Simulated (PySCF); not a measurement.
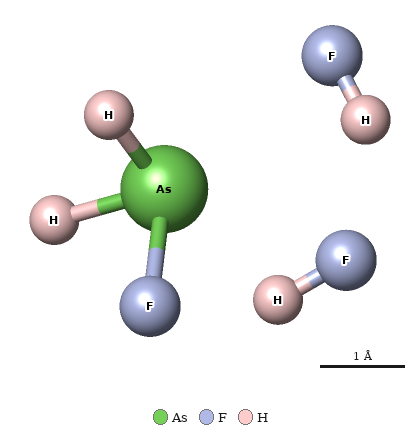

Fig. 1: The starting structure (ball-and-stick view, seen at a tilt). Bond lengths as drawn: As–F 1.85 Å, As–H 1.46 to 1.53 Å and F–H 0.95 Å.

## Geometry relaxation, with input and output: AsH₄F₃

System: AsH₄F₃, SMILES F[AsH2].F.F.
Method: PBE0-D3(BJ)/def2-SVPD geometry optimisation, gas phase (PySCF 2.14.0).

## What the program printed
```
step   0  E = -2536.77911225  max force = 0.026021
step   1  E = -2536.78590576  max force = 0.003625
step   2  E = -2536.78729007  max force = 0.002830
step   3  E = -2536.78895499  max force = 0.004773
step   4  E = -2536.78952331  max force = 0.003568
step   5  E = -2536.78964529  max force = 0.001010
step   6  E = -2536.78971211  max force = 0.000676
step   7  E = -2536.78982994  max force = 0.001031
step   8  E = -2536.78994908  max force = 0.001068
step   9  E = -2536.78997854  max force = 0.000367
step  10  E = -2536.78998649  max force = 0.000103
optimisation converged
```

## Trajectory as extended XYZ (Å, eV, eV/Å), 11 frames, from step=0 to step=10
```
8
Properties=species:S:1:pos:R:3:forces:R:3 step=0 energy=-69029.27567
As   -0.0737    0.5731    0.1842   -0.3001   1.3007  -0.7599
F     1.0861    0.6261   -1.2523    0.0855   0.1981   0.3960
H    -1.2553    0.3370   -0.7545   -0.1504  -0.0756  -0.0359
H     0.1552   -0.8601    0.3390    0.1230  -1.3380   0.2633
F     1.6284    0.2705    2.4196    0.8377   0.3670  -0.0200
H     2.3118    0.7498    1.9694   -0.7326  -0.4840   0.1957
F     2.8764    1.3371    0.4094    0.2168   0.0830  -0.4487
H     2.4621    1.1511   -0.4263   -0.0800  -0.0511   0.4096
8
Properties=species:S:1:pos:R:3:forces:R:3 step=1 energy=-69029.46053
As   -0.1512    0.5908    0.1595   -0.1864  -0.0041  -0.0668
F     1.1099    0.6788   -1.1634   -0.0016   0.0510   0.0801
H    -1.2968    0.3174   -0.8148    0.0002  -0.0529  -0.1169
H     0.0964   -0.8983    0.3691   -0.0706  -0.0051   0.0438
F     1.7125    0.3126    2.4891    0.0701  -0.0382   0.0517
H     2.2654    0.7103    1.8513    0.1455   0.0846  -0.0463
F     2.9676    1.3533    0.3729    0.0440  -0.0582   0.0781
H     2.4101    1.1260   -0.3583   -0.0012   0.0230  -0.0239
8
Properties=species:S:1:pos:R:3:forces:R:3 step=2 energy=-69029.49820
As   -0.2412    0.5866    0.1380    0.0223   0.0053   0.0289
F     1.0896    0.6961   -1.1140   -0.0789   0.0438   0.0213
H    -1.3250    0.2944   -0.8957   -0.0082  -0.0704  -0.1403
H     0.0224   -0.8976    0.3730   -0.0810   0.0202   0.0198
F     1.7612    0.3105    2.4875    0.0267   0.0029   0.0250
H     2.3054    0.7315    1.8551    0.0750   0.0018  -0.0593
F     2.9751    1.3233    0.3919    0.1128   0.0389  -0.0409
H     2.4203    1.1415   -0.3550   -0.0686  -0.0425   0.1455
8
Properties=species:S:1:pos:R:3:forces:R:3 step=3 energy=-69029.54351
As   -0.4402    0.5776    0.0785    0.0726   0.0367  -0.0493
F     1.0031    0.7507   -1.0306    0.0546   0.0226   0.2454
H    -1.3623    0.2318   -1.0888   -0.0379  -0.0551  -0.0222
H    -0.1636   -0.8952    0.3733   -0.0110   0.0204  -0.0355
F     1.8669    0.3234    2.4835    0.0069   0.0918  -0.1333
H     2.3979    0.7492    1.8383    0.0373  -0.0914   0.0713
F     3.0704    1.3099    0.3846   -0.2199  -0.0496  -0.0996
H     2.3811    1.1317   -0.2424    0.0974   0.0245   0.0232
8
Properties=species:S:1:pos:R:3:forces:R:3 step=4 energy=-69029.55897
As   -0.5359    0.5773    0.0624   -0.0273   0.0234   0.0318
F     1.0061    0.7902   -0.8880   -0.1218  -0.0620  -0.0588
H    -1.3436    0.2044   -1.1858    0.0597   0.0101   0.0097
H    -0.2660   -0.8923    0.3700    0.0313  -0.0048  -0.0010
F     1.8934    0.3532    2.4532   -0.0180   0.0156  -0.0324
H     2.4815    0.7316    1.8287   -0.0223  -0.0185  -0.0158
F     3.0787    1.3033    0.3721    0.1835   0.0188   0.1092
H     2.3509    1.1186   -0.2032   -0.0850   0.0173  -0.0427
8
Properties=species:S:1:pos:R:3:forces:R:3 step=5 energy=-69029.56229
As   -0.5443    0.5750    0.0706   -0.0002  -0.0223  -0.0019
F     0.9853    0.7803   -0.8953    0.0520   0.0352   0.0077
H    -1.3437    0.1990   -1.1796   -0.0109  -0.0017   0.0150
H    -0.2599   -0.8928    0.3738   -0.0042  -0.0044   0.0227
F     1.8809    0.3598    2.4406   -0.0389  -0.0087   0.0018
H     2.4834    0.7245    1.8224   -0.0163  -0.0031  -0.0248
F     3.0917    1.2968    0.3813    0.0235   0.0069  -0.0405
H     2.3601    1.1348   -0.1988   -0.0051  -0.0019   0.0199
8
Properties=species:S:1:pos:R:3:forces:R:3 step=6 energy=-69029.56411
As   -0.5307    0.5732    0.0810    0.0118  -0.0095   0.0227
F     0.9933    0.7817   -0.8953    0.0218   0.0277   0.0188
H    -1.3416    0.1992   -1.1612   -0.0078  -0.0128  -0.0061
H    -0.2432   -0.8944    0.3844   -0.0047   0.0040   0.0102
F     1.8632    0.3583    2.4352   -0.0249   0.0059  -0.0348
H     2.4672    0.7206    1.8170    0.0031  -0.0029  -0.0097
F     3.1025    1.2963    0.3733   -0.0303  -0.0069  -0.0122
H     2.3631    1.1415   -0.1997    0.0310  -0.0053   0.0110
8
Properties=species:S:1:pos:R:3:forces:R:3 step=7 energy=-69029.56731
As   -0.5154    0.5689    0.1090    0.0097   0.0170   0.0308
F     1.0013    0.7974   -0.8780   -0.0156  -0.0009   0.0290
H    -1.3323    0.1928   -1.1286    0.0007  -0.0193  -0.0152
H    -0.2178   -0.8970    0.4117    0.0079   0.0101  -0.0091
F     1.8213    0.3620    2.4017   -0.0170   0.0013  -0.0388
H     2.4493    0.7121    1.8005    0.0183   0.0122  -0.0090
F     3.1217    1.2930    0.3689   -0.0530  -0.0185   0.0015
H     2.3747    1.1484   -0.1979    0.0490  -0.0019   0.0108
8
Properties=species:S:1:pos:R:3:forces:R:3 step=8 energy=-69029.57056
As   -0.5038    0.5632    0.1671   -0.0010   0.0113   0.0118
F     1.0063    0.8307   -0.8228   -0.0365  -0.0107   0.0174
H    -1.3112    0.1721   -1.0736    0.0069  -0.0116  -0.0165
H    -0.1747   -0.8967    0.4644    0.0048   0.0151  -0.0119
F     1.7430    0.3695    2.3192    0.0144   0.0023  -0.0178
H     2.4228    0.7024    1.7654    0.0223   0.0168  -0.0052
F     3.1623    1.2807    0.3642   -0.0549  -0.0185   0.0251
H     2.3985    1.1593   -0.1861    0.0441  -0.0046  -0.0029
8
Properties=species:S:1:pos:R:3:forces:R:3 step=9 energy=-69029.57136
As   -0.5218    0.5638    0.1584    0.0036   0.0100   0.0035
F     0.9971    0.8348   -0.8152   -0.0188  -0.0089   0.0065
H    -1.3129    0.1684   -1.0919    0.0046  -0.0057  -0.0025
H    -0.1915   -0.8946    0.4591    0.0084   0.0061  -0.0043
F     1.7599    0.3706    2.3226   -0.0052  -0.0040  -0.0019
H     2.4349    0.7070    1.7647    0.0106   0.0114  -0.0036
F     3.1581    1.2794    0.3694   -0.0181  -0.0122   0.0068
H     2.3965    1.1533   -0.1817    0.0149   0.0033  -0.0045
8
Properties=species:S:1:pos:R:3:forces:R:3 step=10 energy=-69029.57157
As   -0.5203    0.5651    0.1620   -0.0027   0.0004  -0.0028
F     0.9953    0.8371   -0.8152   -0.0009   0.0012  -0.0008
H    -1.3117    0.1656   -1.0871    0.0005  -0.0027   0.0012
H    -0.1844   -0.8919    0.4622    0.0032   0.0023   0.0024
F     1.7572    0.3699    2.3182   -0.0039  -0.0002   0.0053
H     2.4330    0.7101    1.7631    0.0025   0.0018  -0.0031
F     3.1565    1.2762    0.3723    0.0050  -0.0015  -0.0001
H     2.3988    1.1525   -0.1843   -0.0037  -0.0013  -0.0021
```

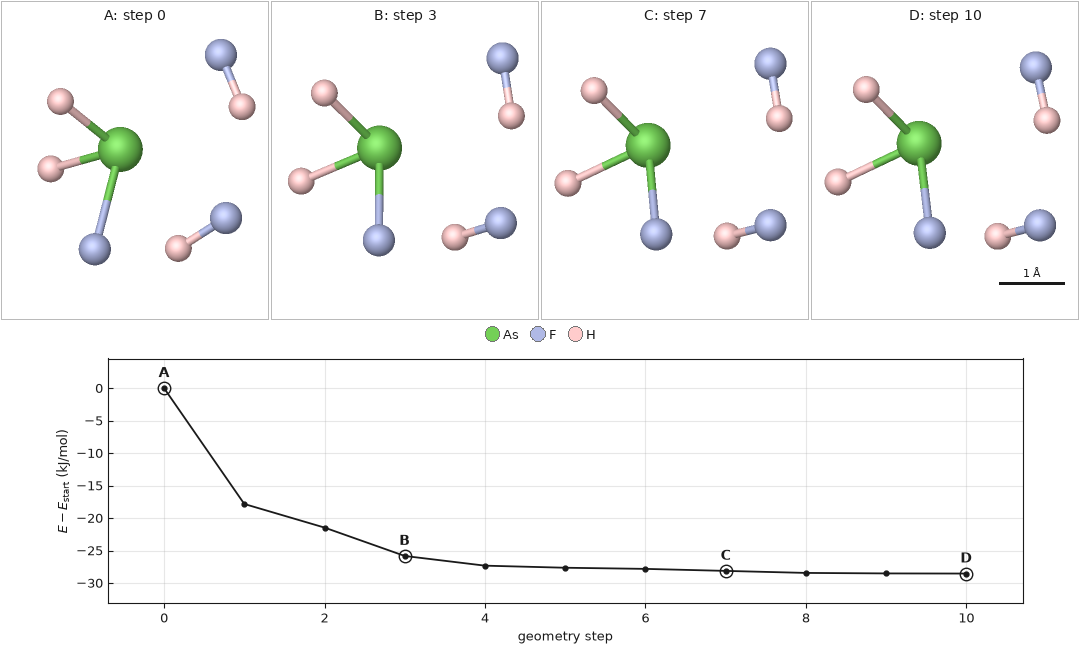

Fig. 2: Frames of the relaxation (ball-and-stick view, seen at a tilt) above the curves, on which the letters mark them (steps are counted from 0).

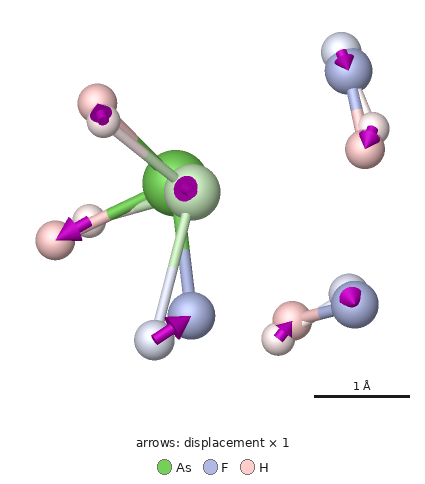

Fig. 3: Start (faint) and end (solid) with the displacements as pink arrows, at true length (ball-and-stick view, seen at a tilt). The two geometries are laid on each other by the best rigid fit. Over 10 geometry steps the energy falls by 28.6 kJ/mol. Largest force component: 1.3 eV/Å at the start, 0.0053 eV/Å at the end. The largest move after the best rigid fit is that of F2, 0.47 Å. Largest moves by element: F 0.47 Å, H 0.42 Å, As 0.39 Å. Among the contacts that change: As1–H4 1.460 → 1.525 Å, As1–F2 1.847 → 1.824 Å, F5–H6 0.948 → 0.938 Å, As1–H3 1.527 → 1.532 Å. Among the angles that change: F2–As1–H4 90.7° → 93.7°. (Atoms are counted from 1 in the order of the input.)

This output came from the following input.

## The input
```
{"job": {"xc": "PBE0", "basis": "def2-SVPD", "d3": "d3bj", "grid": 2, "kind": "geom", "shake": 0.01}, "charge": 0, "multiplicity": 1, "parts": [{"atoms": "0-3", "charge": 0, "multiplicity": 1}, {"atoms": "4-5", "charge": 0, "multiplicity": 1}, {"atoms": "6-7", "charge": 0, "multiplicity": 1}]}
As    -0.073713     0.573063     0.184152
F      1.086133     0.626127    -1.252320
H     -1.255269     0.337039    -0.754514
H      0.155217    -0.860069     0.339035
F      1.628360     0.270447     2.419629
H      2.311769     0.749814     1.969379
F      2.876442     1.337111     0.409371
H      2.462112     1.151087    -0.426343
```

The first line tells a small driver script what to run in PySCF; the rest is the geometry in Å.

Command:
```bash
OMP_NUM_THREADS=1 python <driver script> task.json out
```

## Results in brief

| quantity | value |
| --- | --- |
| outcome | converged |
| total energy | −2536.789986 hartree |
| dipole moment | 3.36 D |
| point group | C1 |
| hardware | 1 CPU thread, shared host |
| wall time | 53 s |
| peak memory | 0.61 GiB |

Hardware used: one thread of Intel Xeon 6975P-C. The machine was shared with other jobs.
